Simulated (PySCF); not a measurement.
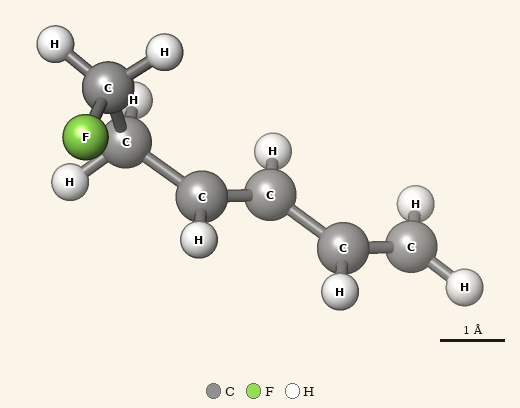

Figure 1. The structure (ball-and-stick view, seen at a tilt). Bond lengths as drawn: C–C 1.33 to 1.53 Å, C–F 1.37 Å and C–H 1.08 to 1.10 Å.

## Excited-state calculation, with input and output: C₆H₉F

- system: C₆H₉F
- method: TDA PBE0/pcSseg-0, vertical, gas phase, core orbitals frozen in the response (PySCF 2.14.0)

The geometry comes from this level: GFN2-xTB. It belongs to a series of runs on one base structure; here: PBE0/pcSseg-0; 6 states, TDA.

## What the program printed
```
coarse grid: 13184 points
cycle   1  E = -332.7252007230  dE =  7.148e-01  |g| = 4.591e-01  |ddm| = 3.880e+00
cycle   2  E = -332.7107870978  dE =  1.441e-02  |g| = 5.871e-01  |ddm| = 1.004e+00
cycle   3  E = -332.7682657850  dE = -5.748e-02  |g| = 4.996e-02  |ddm| = 5.339e-01
cycle   4  E = -332.7687191793  dE = -4.534e-04  |g| = 2.570e-02  |ddm| = 8.325e-02
cycle   5  E = -332.7688594556  dE = -1.403e-04  |g| = 1.150e-02  |ddm| = 3.859e-02
cycle   6  E = -332.7688950539  dE = -3.560e-05  |g| = 8.320e-04  |ddm| = 1.285e-02
cycle   7  E = -332.7688951634  dE = -1.095e-07  |g| = 5.523e-04  |ddm| = 1.424e-03
final grid: 127200 points
cycle   8  E = -332.7174855902  dE = -2.682e-05  |g| = 5.430e-03  |ddm| = 2.450e-02
cycle   9  E = -332.7174866876  dE = -1.097e-06  |g| = 5.101e-03  |ddm| = 1.143e-02
cycle  10  E = -332.7174932436  dE = -6.556e-06  |g| = 7.554e-04  |ddm| = 5.477e-03
cycle  11  E = -332.7174933590  dE = -1.153e-07  |g| = 1.206e-04  |ddm| = 8.593e-04
cycle  12  E = -332.7174933616  dE = -2.613e-09  |g| = 7.508e-05  |ddm| = 1.956e-04
cycle  13  E = -332.7174933628  dE = -1.273e-09  |g| = 8.692e-06  |ddm| = 7.431e-05
cycle  14  E = -332.7174933629  dE = -1.683e-11  |g| = 4.247e-06  |ddm| = 1.564e-05
```

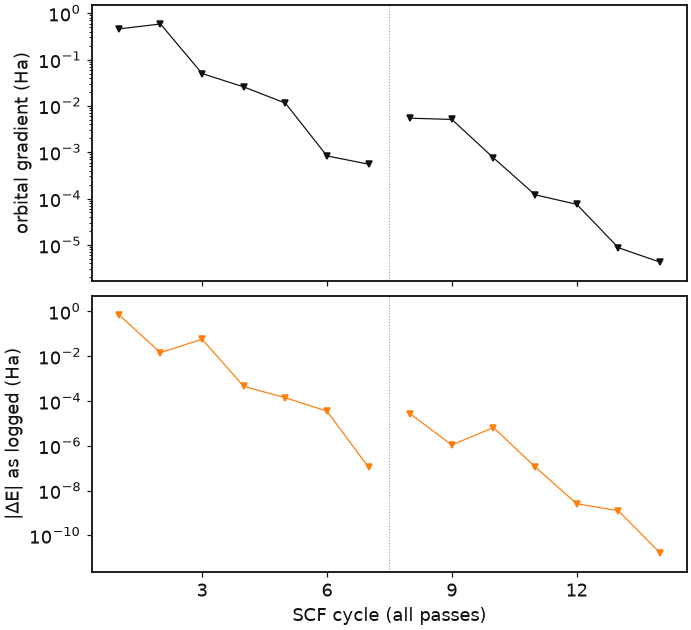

Figure 2. Convergence of the self-consistent field: orbital gradient and size of the energy change against the SCF cycle. The dotted line marks the change from a coarse to the final integration grid. The first 7 cycles use a coarse grid, the final grid takes over at cycle 8, and the field converges after 14 cycles in all.

```
converged SCF energy = -332.7174933629

Static polarisability (au): isotropic 65.525, principal 36.667 51.863 108.043

Singlet excitations
state   eV       nm        f      main configurations
  1   6.5554    189.1   1.27039   H->L 0.90
  2   7.2956    169.9   0.00478   H-1->L 0.72, H-4->L 0.21
  3   7.4537    166.3   0.01193   H-2->L 0.54, H->L+1 0.34
  4   7.7217    160.6   0.01226   H-3->L 0.34, H-4->L 0.24, H-1->L 0.18
  5   7.8600    157.7   0.00009   H->L+2 0.75, H-3->L 0.09
  6   7.9410    156.1   0.01577   H-4->L 0.49, H-3->L 0.17, H-2->L 0.09
```

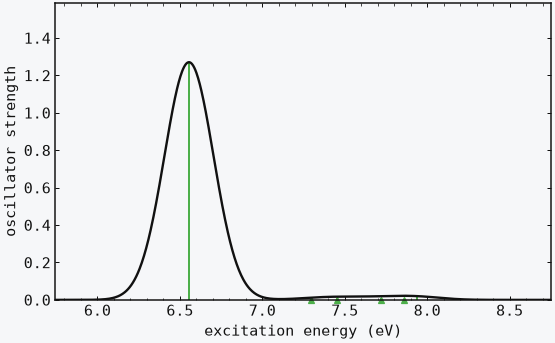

Figure 3. Computed excitations as sticks (degenerate states added up, dark ones marked on the axis), with a Gaussian envelope of 0.35 eV full width at half maximum, scaled to the tallest. Of the 6 states the lowest lies at 6.56 eV (f = 1.270); the strongest line is at 6.56 eV, or 189 nm (f = 1.270).

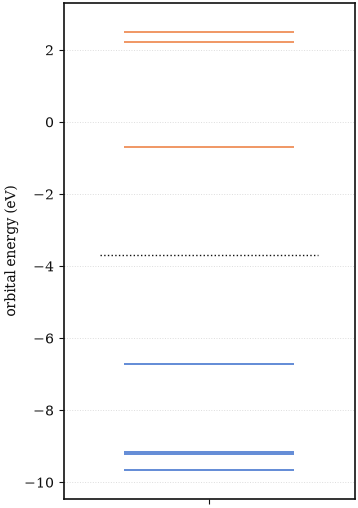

Figure 4. Orbital energies near the frontier; the dotted line parts filled from empty levels, and levels within 0.02 eV of each other stand side by side. Highest filled −6.72 eV, lowest empty −0.68 eV, 6.04 eV apart.

This output came from the following input.

## Input
```
{"job": {"kind": "uv", "xc": "PBE0", "basis": "pcSseg-0", "nstates": 6, "ntriplets": 0, "tda": true}, "charge": 0, "multiplicity": 1}
C      2.488314     1.392267     1.740766
C      1.937706     0.752986     0.713892
C      0.511136     0.634654     0.514775
C     -0.041178     0.002580    -0.518897
C     -1.513533    -0.124429    -0.745493
C     -1.951596    -1.587208    -0.801486
F     -1.424047    -2.208983    -1.907061
H      3.555134     1.466647     1.861891
H      1.885748     1.865624     2.498996
H      2.562877     0.285164    -0.035725
H     -0.117447     1.105945     1.260545
H      0.583908    -0.473651    -1.262634
H     -1.776908     0.345239    -1.697934
H     -2.069585     0.368180     0.053661
H     -1.597699    -2.144634     0.072098
H     -3.040428    -1.671438    -0.886420
```

The first line tells a small driver script what to run in PySCF; the rest is the geometry in Å.

Run as:
```bash
OMP_NUM_THREADS=1 python <driver script> task.json out
```

## Results in brief

- outcome: converged
- total energy: −332.717493 hartree
- HOMO: −6.72 eV
- LUMO: −0.68 eV
- dipole moment: 1.86 D
- mean polarisability: 65.52 a.u.
- lowest excitation: 6.56 eV
- hardware: 1 CPU thread, shared host
- wall time: 3.2 s
- peak memory: 0.5 GiB

## Remarks

Settings chosen away from the usual ones: PBE0/pcSseg-0; 6 states, TDA.

Hardware used: one thread of AMD EPYC 9R45. The machine was shared with other jobs.
